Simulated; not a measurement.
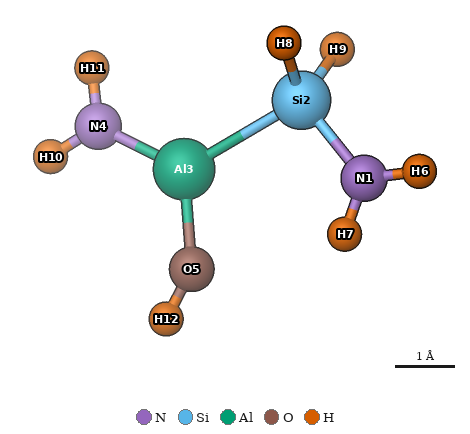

*The starting structure (ball-and-stick view, seen at a tilt; atoms are numbered from 1 in the order of the input). Sticks mark near contacts.*

Bond lengths as drawn: Al–N 1.79 Å, Al–O 1.72 Å, Al–Si 2.44 Å, H–N 1.01 Å, H–O 0.96 Å, H–Si 1.52 Å and N–Si 1.77 Å.

# Molecular dynamics of AlSiN$_{2}$H$_{7}$O (part 1 of 3)

- system: AlSiN$_{2}$H$_{7}$O
- method: UKS PBE0-D4/6-31G

It belongs to a series of runs on one base structure; here: dynamics from the start. Figures and captions count atoms from 1; the log counts them from 0 in places.

Input
```yaml
crystal:
  periodic: [false, false, false]
  atoms:
    - { symbol: "N", position_ang: [-1.824221, 0.801408, 1.298999] }
    - { symbol: Si, position_ang: [-0.693897, -0.556587, 1.249293] }
    - { symbol: Al, position_ang: [0.685074, -0.024568, -0.68819] }
    - { symbol: "N", position_ang: [1.977026, -1.0417, -1.40048] }
    - { symbol: O, position_ang: [0.272511, 1.505333, -1.360448] }
    - { symbol: H, position_ang: [-2.572416, 0.895241, 1.964928] }
    - { symbol: H, position_ang: [-1.730422, 1.558653, 0.641684] }
    - { symbol: H, position_ang: [0.12583, -0.701113, 2.518202] }
    - { symbol: H, position_ang: [-1.3985, -1.891332, 1.102732] }
    - { symbol: H, position_ang: [2.527103, -0.796451, -2.211718] }
    - { symbol: H, position_ang: [2.243643, -1.9441, -1.032077] }
    - { symbol: H, position_ang: [0.465269, 2.139916, -2.048925] }
magnetization:
  spin_polarized: true
basis:
  gaussian: { orbitals: "6-31G" }
hamiltonian:
  xc: pbe0
  dispersion: d4
md:
  timestep: 0.5
  n_steps: 72
  ensemble: nve
  temperature: 1500.0
  initial_velocities: maxwell_boltzmann
  seed: 660082
```

Run on 1 thread of Arm Neoverse V2, 24 GiB of memory available, shared host.

Launch command:
```bash
dft run input.yaml --threads 1 --pin off --max-ram 2048MiB --backend cpu --events-out ev --progress --plain --runs-dir out
```

What the program printed
```
Engine: dft, aarch64-unknown-linux-gnu
Functional definition: PBE0
  parameter a = 0.25
  parameter kappa = 0.804
  parameter beta = 0.06672455060314922
  exchange = (1 - a)*pbe_x(kappa = kappa, mu = beta*pi^2/3) + a*exact_x
  correlation = pbe_c(beta = beta)
912 factors; integrals over basis functions are off by at most 1.8e-4 eV
mean field evaluation 1: about -19588.2475 eV, gradient 6.1e1 eV
mean field evaluation 2: about -19564.5034 eV, gradient 9.3e1 eV
mean field evaluation 4: about -19602.5996 eV, gradient 4.2e0 eV
mean field evaluation 8: about -19602.7105 eV, gradient 1.9e-2 eV
mean field -19602.71045819 eV, -720.3863221443 hartree, gradient 8.7e-6 eV, S^2 0.000000; 0 other end points of the search recorded, 0 dependent functions left out
the calculation of the forces begins
reference -19602.71049335 eV, -720.3863234361 hartree; 28, 28 occupied and 39, 39 virtual orbitals, 912 factors
md step     0: t =     0.00 fs  T =  1500.0 K  F+E_penalty+E_count = -19602.91316582 eV  E_kin = 1.938900 eV  conserved = -19600.97426583 eV  (28 SCF iters)
these checks for a lower state are left out or cut short: starts, cluster_reference, orbital_swaps, neighbouring_geometries, increment
912 factors; integrals over basis functions are off by at most 1.8e-4 eV
mean field evaluation 16: about -19602.6388 eV, gradient 1.1e0 eV
mean field -19602.69065913 eV, -720.3855945422 hartree, gradient 2.3e-5 eV, S^2 0.000000; 0 other end points of the search recorded, 0 dependent functions left out
the calculation of the forces begins
reference -19602.69069432 eV, -720.3855958352 hartree; 28, 28 occupied and 39, 39 virtual orbitals, 912 factors
md step     1: t =     0.50 fs  T =  1484.6 K  F+E_penalty+E_count = -19602.89310730 eV  E_kin = 1.919024 eV  conserved = -19600.97408324 eV  (30 SCF iters, 3 dispersion substeps)
[... from here on the SCF iterations and repeated set-up lines of each step are left out, up to the last step ...]
md step     2: t =     1.00 fs  T =  1441.1 K  F+E_penalty+E_count = -19602.83623517 eV  E_kin = 1.862819 eV  conserved = -19600.97341667 eV  (30 SCF iters, 3 dispersion substeps)
md step     3: t =     1.50 fs  T =  1377.8 K  F+E_penalty+E_count = -19602.75345410 eV  E_kin = 1.780925 eV  conserved = -19600.97252882 eV  (30 SCF iters, 3 dispersion substeps)
md step     4: t =     2.00 fs  T =  1305.5 K  F+E_penalty+E_count = -19602.65919242 eV  E_kin = 1.687498 eV  conserved = -19600.97169421 eV  (31 SCF iters, 3 dispersion substeps)
md step     5: t =     2.50 fs  T =  1234.7 K  F+E_penalty+E_count = -19602.56703666 eV  E_kin = 1.595923 eV  conserved = -19600.97111378 eV  (31 SCF iters, 3 dispersion substeps)
md step     6: t =     3.00 fs  T =  1172.5 K  F+E_penalty+E_count = -19602.48647344 eV  E_kin = 1.515587 eV  conserved = -19600.97088603 eV  (31 SCF iters, 3 dispersion substeps)
md step     7: t =     3.50 fs  T =  1122.0 K  F+E_penalty+E_count = -19602.42129312 eV  E_kin = 1.450289 eV  conserved = -19600.97100402 eV  (31 SCF iters, 3 dispersion substeps)
md step     8: t =     4.00 fs  T =  1081.9 K  F+E_penalty+E_count = -19602.36975740 eV  E_kin = 1.398403 eV  conserved = -19600.97135457 eV  (31 SCF iters, 3 dispersion substeps)
md step     9: t =     4.50 fs  T =  1048.1 K  F+E_penalty+E_count = -19602.32646621 eV  E_kin = 1.354726 eV  conserved = -19600.97174000 eV  (32 SCF iters, 3 dispersion substeps)
md step    10: t =     5.00 fs  T =  1016.2 K  F+E_penalty+E_count = -19602.28553233 eV  E_kin = 1.313592 eV  conserved = -19600.97194015 eV  (30 SCF iters, 3 dispersion substeps)
md step    11: t =     5.50 fs  T =   984.2 K  F+E_penalty+E_count = -19602.24399587 eV  E_kin = 1.272168 eV  conserved = -19600.97182763 eV  (30 SCF iters, 3 dispersion substeps)
md step    12: t =     6.00 fs  T =   953.3 K  F+E_penalty+E_count = -19602.20370204 eV  E_kin = 1.232232 eV  conserved = -19600.97147030 eV  (31 SCF iters, 3 dispersion substeps)
md step    13: t =     6.50 fs  T =   927.6 K  F+E_penalty+E_count = -19602.17018625 eV  E_kin = 1.199074 eV  conserved = -19600.97111217 eV  (31 SCF iters, 3 dispersion substeps)
md step    14: t =     7.00 fs  T =   911.3 K  F+E_penalty+E_count = -19602.14893209 eV  E_kin = 1.177916 eV  conserved = -19600.97101645 eV  (31 SCF iters, 3 dispersion substeps)
md step    15: t =     7.50 fs  T =   905.2 K  F+E_penalty+E_count = -19602.14134502 eV  E_kin = 1.170048 eV  conserved = -19600.97129729 eV  (30 SCF iters, 3 dispersion substeps)
md step    16: t =     8.00 fs  T =   906.0 K  F+E_penalty+E_count = -19602.14296156 eV  E_kin = 1.171096 eV  conserved = -19600.97186578 eV  (31 SCF iters, 3 dispersion substeps)
md step    17: t =     8.50 fs  T =   906.9 K  F+E_penalty+E_count = -19602.14480043 eV  E_kin = 1.172316 eV  conserved = -19600.97248394 eV  (30 SCF iters, 3 dispersion substeps)
md step    18: t =     9.00 fs  T =   900.6 K  F+E_penalty+E_count = -19602.13705537 eV  E_kin = 1.164175 eV  conserved = -19600.97288036 eV  (29 SCF iters, 3 dispersion substeps)
md step    19: t =     9.50 fs  T =   882.3 K  F+E_penalty+E_count = -19602.11332980 eV  E_kin = 1.140451 eV  conserved = -19600.97287879 eV  (32 SCF iters, 3 dispersion substeps)
md step    20: t =    10.00 fs  T =   851.7 K  F+E_penalty+E_count = -19602.07337584 eV  E_kin = 1.100887 eV  conserved = -19600.97248932 eV  (33 SCF iters, 3 dispersion substeps)
md step    21: t =    10.50 fs  T =   813.2 K  F+E_penalty+E_count = -19602.02299175 eV  E_kin = 1.051099 eV  conserved = -19600.97189241 eV  (32 SCF iters, 3 dispersion substeps)
md step    22: t =    11.00 fs  T =   773.6 K  F+E_penalty+E_count = -19601.97129815 eV  E_kin = 0.999965 eV  conserved = -19600.97133275 eV  (32 SCF iters, 3 dispersion substeps)
md step    23: t =    11.50 fs  T =   739.6 K  F+E_penalty+E_count = -19601.92698093 eV  E_kin = 0.955985 eV  conserved = -19600.97099622 eV  (32 SCF iters, 3 dispersion substeps)
md step    24: t =    12.00 fs  T =   715.2 K  F+E_penalty+E_count = -19601.89538992 eV  E_kin = 0.924454 eV  conserved = -19600.97093640 eV  (33 SCF iters, 3 dispersion substeps)
md step    25: t =    12.50 fs  T =   701.4 K  F+E_penalty+E_count = -19601.87764877 eV  E_kin = 0.906573 eV  conserved = -19600.97107620 eV  (32 SCF iters, 3 dispersion substeps)
md step    26: t =    13.00 fs  T =   696.7 K  F+E_penalty+E_count = -19601.87177474 eV  E_kin = 0.900499 eV  conserved = -19600.97127584 eV  (33 SCF iters, 3 dispersion substeps)
md step    27: t =    13.50 fs  T =   698.9 K  F+E_penalty+E_count = -19601.87478118 eV  E_kin = 0.903352 eV  conserved = -19600.97142885 eV  (33 SCF iters, 3 dispersion substeps)
md step    28: t =    14.00 fs  T =   706.1 K  F+E_penalty+E_count = -19601.88428679 eV  E_kin = 0.912759 eV  conserved = -19600.97152795 eV  (33 SCF iters, 3 dispersion substeps)
md step    29: t =    14.50 fs  T =   717.2 K  F+E_penalty+E_count = -19601.89869627 eV  E_kin = 0.927071 eV  conserved = -19600.97162488 eV  (32 SCF iters, 3 dispersion substeps)
md step    30: t =    15.00 fs  T =   730.9 K  F+E_penalty+E_count = -19601.91653292 eV  E_kin = 0.944814 eV  conserved = -19600.97171879 eV  (33 SCF iters, 3 dispersion substeps)
md step    31: t =    15.50 fs  T =   746.3 K  F+E_penalty+E_count = -19601.93645097 eV  E_kin = 0.964715 eV  conserved = -19600.97173618 eV  (33 SCF iters, 3 dispersion substeps)
md step    32: t =    16.00 fs  T =   763.2 K  F+E_penalty+E_count = -19601.95819157 eV  E_kin = 0.986534 eV  conserved = -19600.97165783 eV  (33 SCF iters, 3 dispersion substeps)
md step    33: t =    16.50 fs  T =   782.3 K  F+E_penalty+E_count = -19601.98275803 eV  E_kin = 1.011149 eV  conserved = -19600.97160924 eV  (32 SCF iters, 3 dispersion substeps)
md step    34: t =    17.00 fs  T =   803.7 K  F+E_penalty+E_count = -19602.01066525 eV  E_kin = 1.038927 eV  conserved = -19600.97173861 eV  (32 SCF iters, 3 dispersion substeps)
md step    35: t =    17.50 fs  T =   826.2 K  F+E_penalty+E_count = -19602.03993556 eV  E_kin = 1.067905 eV  conserved = -19600.97203086 eV  (31 SCF iters, 3 dispersion substeps)
md step    36: t =    18.00 fs  T =   846.4 K  F+E_penalty+E_count = -19602.06635999 eV  E_kin = 1.094055 eV  conserved = -19600.97230542 eV  (31 SCF iters, 3 dispersion substeps)
md step    37: t =    18.50 fs  T =   861.5 K  F+E_penalty+E_count = -19602.08604122 eV  E_kin = 1.113639 eV  conserved = -19600.97240228 eV  (32 SCF iters, 3 dispersion substeps)
md step    38: t =    19.00 fs  T =   870.6 K  F+E_penalty+E_count = -19602.09767471 eV  E_kin = 1.125346 eV  conserved = -19600.97232909 eV  (32 SCF iters, 3 dispersion substeps)
md step    39: t =    19.50 fs  T =   874.4 K  F+E_penalty+E_count = -19602.10245640 eV  E_kin = 1.130223 eV  conserved = -19600.97223361 eV  (33 SCF iters, 3 dispersion substeps)
md step    40: t =    20.00 fs  T =   874.0 K  F+E_penalty+E_count = -19602.10198896 eV  E_kin = 1.129740 eV  conserved = -19600.97224847 eV  (33 SCF iters, 3 dispersion substeps)
md step    41: t =    20.50 fs  T =   869.6 K  F+E_penalty+E_count = -19602.09636472 eV  E_kin = 1.123994 eV  conserved = -19600.97237089 eV  (32 SCF iters, 3 dispersion substeps)
md step    42: t =    21.00 fs  T =   860.0 K  F+E_penalty+E_count = -19602.08416445 eV  E_kin = 1.111687 eV  conserved = -19600.97247788 eV  (33 SCF iters, 3 dispersion substeps)
md step    43: t =    21.50 fs  T =   844.6 K  F+E_penalty+E_count = -19602.06416476 eV  E_kin = 1.091709 eV  conserved = -19600.97245600 eV  (33 SCF iters, 3 dispersion substeps)
md step    44: t =    22.00 fs  T =   823.6 K  F+E_penalty+E_count = -19602.03686661 eV  E_kin = 1.064532 eV  conserved = -19600.97233439 eV  (32 SCF iters, 3 dispersion substeps)
md step    45: t =    22.50 fs  T =   798.2 K  F+E_penalty+E_count = -19602.00398388 eV  E_kin = 1.031704 eV  conserved = -19600.97227941 eV  (33 SCF iters, 3 dispersion substeps)
md step    46: t =    23.00 fs  T =   768.7 K  F+E_penalty+E_count = -19601.96605233 eV  E_kin = 0.993634 eV  conserved = -19600.97241877 eV  (32 SCF iters, 3 dispersion substeps)
md step    47: t =    23.50 fs  T =   733.4 K  F+E_penalty+E_count = -19601.92071255 eV  E_kin = 0.948053 eV  conserved = -19600.97265937 eV  (32 SCF iters, 3 dispersion substeps)
md step    48: t =    24.00 fs  T =   689.7 K  F+E_penalty+E_count = -19601.86423444 eV  E_kin = 0.891522 eV  conserved = -19600.97271287 eV  (33 SCF iters, 3 dispersion substeps)
md step    49: t =    24.50 fs  T =   637.1 K  F+E_penalty+E_count = -19601.79582474 eV  E_kin = 0.823489 eV  conserved = -19600.97233531 eV  (32 SCF iters, 3 dispersion substeps)
md step    50: t =    25.00 fs  T =   580.0 K  F+E_penalty+E_count = -19601.72123233 eV  E_kin = 0.749681 eV  conserved = -19600.97155109 eV  (33 SCF iters, 3 dispersion substeps)
md step    51: t =    25.50 fs  T =   527.4 K  F+E_penalty+E_count = -19601.65235978 eV  E_kin = 0.681693 eV  conserved = -19600.97066695 eV  (33 SCF iters, 3 dispersion substeps)
md step    52: t =    26.00 fs  T =   489.4 K  F+E_penalty+E_count = -19601.60262727 eV  E_kin = 0.632547 eV  conserved = -19600.97007979 eV  (33 SCF iters, 3 dispersion substeps)
md step    53: t =    26.50 fs  T =   472.6 K  F+E_penalty+E_count = -19601.58095762 eV  E_kin = 0.610934 eV  conserved = -19600.97002319 eV  (33 SCF iters, 3 dispersion substeps)
md step    54: t =    27.00 fs  T =   477.9 K  F+E_penalty+E_count = -19601.58815478 eV  E_kin = 0.617709 eV  conserved = -19600.97044615 eV  (32 SCF iters, 3 dispersion substeps)
md step    55: t =    27.50 fs  T =   500.1 K  F+E_penalty+E_count = -19601.61753325 eV  E_kin = 0.646434 eV  conserved = -19600.97109923 eV  (31 SCF iters, 3 dispersion substeps)
md step    56: t =    28.00 fs  T =   531.4 K  F+E_penalty+E_count = -19601.65864250 eV  E_kin = 0.686925 eV  conserved = -19600.97171757 eV  (30 SCF iters, 3 dispersion substeps)
md step    57: t =    28.50 fs  T =   564.2 K  F+E_penalty+E_count = -19601.70141915 eV  E_kin = 0.729279 eV  conserved = -19600.97213990 eV  (32 SCF iters, 3 dispersion substeps)
md step    58: t =    29.00 fs  T =   593.1 K  F+E_penalty+E_count = -19601.73891722 eV  E_kin = 0.766608 eV  conserved = -19600.97230929 eV  (32 SCF iters, 3 dispersion substeps)
md step    59: t =    29.50 fs  T =   615.9 K  F+E_penalty+E_count = -19601.76840034 eV  E_kin = 0.796163 eV  conserved = -19600.97223706 eV  (32 SCF iters, 3 dispersion substeps)
md step    60: t =    30.00 fs  T =   633.7 K  F+E_penalty+E_count = -19601.79116376 eV  E_kin = 0.819149 eV  conserved = -19600.97201516 eV  (32 SCF iters, 3 dispersion substeps)
md step    61: t =    30.50 fs  T =   649.2 K  F+E_penalty+E_count = -19601.81093870 eV  E_kin = 0.839101 eV  conserved = -19600.97183786 eV  (32 SCF iters, 3 dispersion substeps)
md step    62: t =    31.00 fs  T =   664.4 K  F+E_penalty+E_count = -19601.83077662 eV  E_kin = 0.858861 eV  conserved = -19600.97191569 eV  (32 SCF iters, 3 dispersion substeps)
md step    63: t =    31.50 fs  T =   678.9 K  F+E_penalty+E_count = -19601.84981792 eV  E_kin = 0.877514 eV  conserved = -19600.97230357 eV  (31 SCF iters, 3 dispersion substeps)
md step    64: t =    32.00 fs  T =   688.3 K  F+E_penalty+E_count = -19601.86247712 eV  E_kin = 0.889658 eV  conserved = -19600.97281878 eV  (32 SCF iters, 3 dispersion substeps)
md step    65: t =    32.50 fs  T =   687.0 K  F+E_penalty+E_count = -19601.86119209 eV  E_kin = 0.888038 eV  conserved = -19600.97315386 eV  (32 SCF iters, 3 dispersion substeps)
md step    66: t =    33.00 fs  T =   671.5 K  F+E_penalty+E_count = -19601.84108804 eV  E_kin = 0.868021 eV  conserved = -19600.97306670 eV  (32 SCF iters, 3 dispersion substeps)
md step    67: t =    33.50 fs  T =   643.0 K  F+E_penalty+E_count = -19601.80368421 eV  E_kin = 0.831176 eV  conserved = -19600.97250808 eV  (33 SCF iters, 3 dispersion substeps)
md step    68: t =    34.00 fs  T =   608.1 K  F+E_penalty+E_count = -19601.75762472 eV  E_kin = 0.785969 eV  conserved = -19600.97165537 eV  (32 SCF iters, 3 dispersion substeps)
md step    69: t =    34.50 fs  T =   576.3 K  F+E_penalty+E_count = -19601.71584916 eV  E_kin = 0.744980 eV  conserved = -19600.97086889 eV  (32 SCF iters, 3 dispersion substeps)
md step    70: t =    35.00 fs  T =   556.6 K  F+E_penalty+E_count = -19601.69002428 eV  E_kin = 0.719492 eV  conserved = -19600.97053204 eV  (31 SCF iters, 3 dispersion substeps)
md step    71: t =    35.50 fs  T =   552.3 K  F+E_penalty+E_count = -19601.68476692 eV  E_kin = 0.713945 eV  conserved = -19600.97082159 eV  (31 SCF iters, 3 dispersion substeps)
these checks for a lower state are left out or cut short: starts, cluster_reference, orbital_swaps, neighbouring_geometries, increment
912 factors; integrals over basis functions are off by at most 1.7e-4 eV
mean field -19601.49280426 eV, -720.3415741877 hartree, gradient 2.3e-5 eV, S^2 0.000000; 0 other end points of the search recorded, 0 dependent functions left out
the calculation of the forces begins
reference -19601.49283998 eV, -720.3415755002 hartree; 28, 28 occupied and 39, 39 virtual orbitals, 912 factors
912 factors; integrals over basis functions are off by at most 1.7e-4 eV
mean field evaluation 576: about -19601.4435 eV, gradient 1.2e0 eV
mean field -19601.49280426 eV, -720.3415741877 hartree, gradient 2.3e-5 eV, S^2 0.000000; 1 other end points of the search recorded, 0 dependent functions left out
the calculation of the forces begins
reference -19601.49283998 eV, -720.3415755002 hartree; 28, 28 occupied and 39, 39 virtual orbitals, 912 factors
md step    72: t =    36.00 fs  T =   559.8 K  F+E_penalty+E_count = -19601.69511842 eV  E_kin = 0.723554 eV  conserved = -19600.97156448 eV  (30 SCF iters, 3 dispersion substeps)
```

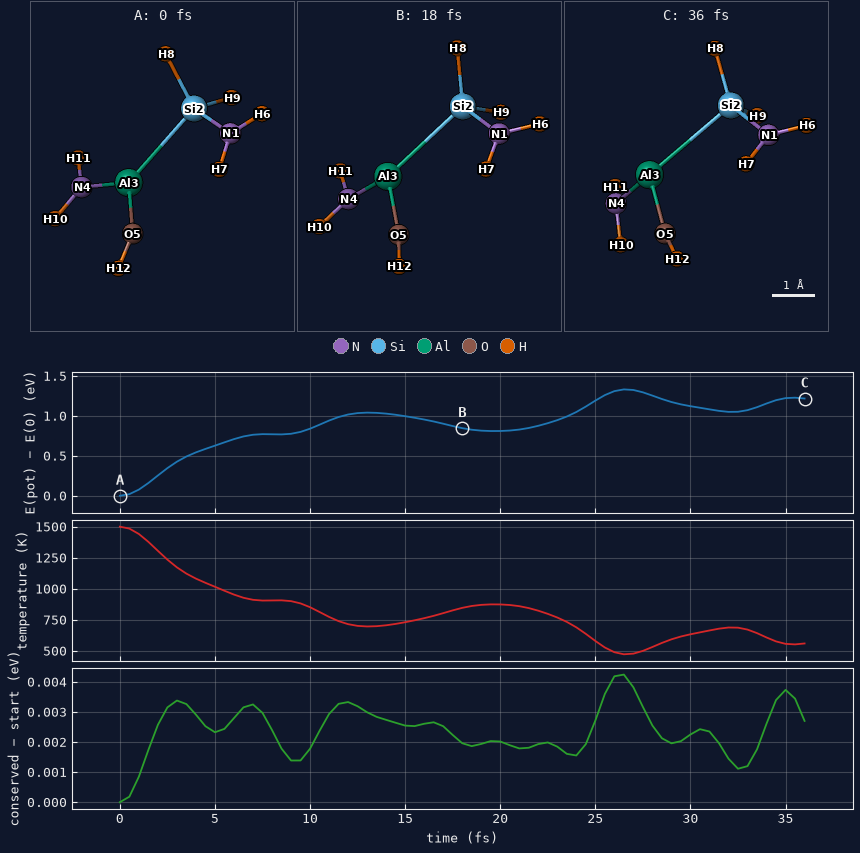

*Frames of the molecular dynamics (ball-and-stick, seen at a tilt) above the curves, on which the letters mark them.*

The trajectory kept here has 73 frames over 36 fs. The temperature starts at 1500 K, ranges from 473 to 1500 K and averages 672 K over the second half. The potential energy ends 1.218 eV above its first value. The conserved quantity stays within 0.0042 eV. After an unweighted best fit of the last frame on the first, the root-mean-square displacement is 0.42 Å.

Cost: the PBE0-D4/6-31G dynamics run behind this (12 atoms in its input) took 8 min of wall time on one thread of Arm Neoverse V2. The machine was shared with other jobs. The program was a development build.
